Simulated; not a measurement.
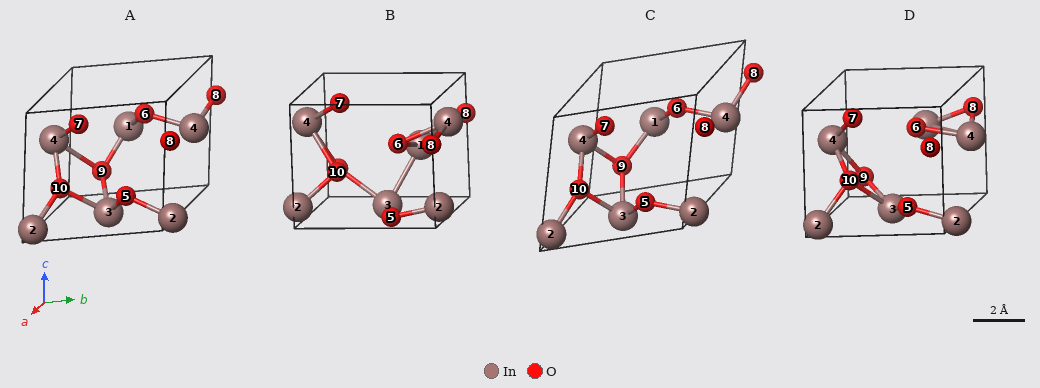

4 geometries from one relaxation of an amorphous cell of composition In$_{2}$O$_{3}$ (coarse preliminary run), in shuffled order. The picture is a ball-and-stick view of the cell of the calculation, seen slightly off an axis.

Case: atoms packed at random at 1.16 times the crystal's volume.

Theory: DFT PBE, scalar-relativistic, plane waves, PAW. (plane-wave cutoff 420 eV; k-point mesh 3 × 2 × 3; occupations gaussian; smearing width 0.1 eV; mesh shifted by (0, 0.5, 0); no spin polarisation; cell and atoms relaxed; force threshold 0.04 eV/Å; at most 70 steps)

Q: Put them in the order of the run, from the start to the converged end.

A: B, D, A, C. They are steps 0, 6, 13, 26, at +1216 meV per atom, +280 meV per atom, +118 meV per atom relative to the last. After 22 accepted moves (26 points after the start) the energy has fallen by 1216 meV per atom. The largest force component goes from 3.3 to 0.0066 eV/Å. The pressure goes from −3.46 to 0.03 GPa. The line search rejected the trial step at point 18 of the run. The SCF was repeated 3 times at an unchanged geometry on a basis and grid sized afresh for the cell, which shifted the energy by 44.6 meV per atom at most. The atom that moves furthest relative to the cell is O8 (1.60 Å along [3 2 2]). Largest moves by element: O 1.60 Å, In 1.45 Å. Cell: a 5.172 → 5.473 Å (+5.8 %), b 5.714 → 5.752 Å (+0.7 %), c 5.260 → 5.473 Å (+4.0 %), α 87.0° → 73.5°, β 82.2° → 101.9°, γ 92.5° → 106.5°. Volume +2.1 %. Among the contacts that change: In1–O8 2.181 → 4.739 Å, In3–O8 4.396 → 2.268 Å, In1–O8 (another image) 4.155 → 2.268 Å, In4–O8 2.457 → 4.081 Å. New bonds form: In1–O10 (3.11 → 2.27 Å), In1–O7 (3.82 → 2.24 Å), In1–O8 (another periodic image) (4.15 → 2.27 Å), In1–O9 (3.37 → 2.24 Å). Bonds break: In1–In2 (2.76 → 3.78 Å), In1–In3 (2.72 → 4.25 Å), In1–O8 (2.18 → 4.74 Å), In4–O8 (2.46 → 4.08 Å). Bond angles that change, for instance: O7–In3–O9 70.4° → 143.6°, In2–O10–In4 97.8° → 152.9°, In1–O5–In2 75.6° → 127.3°. The run took 2.3 min on 2 threads of Arm Neoverse V2, on a shared host, peak memory 0.42 GiB.

Limits of the set-up: the periodic images lie only 5.2 Å apart, so the values are limited by the cell's size.
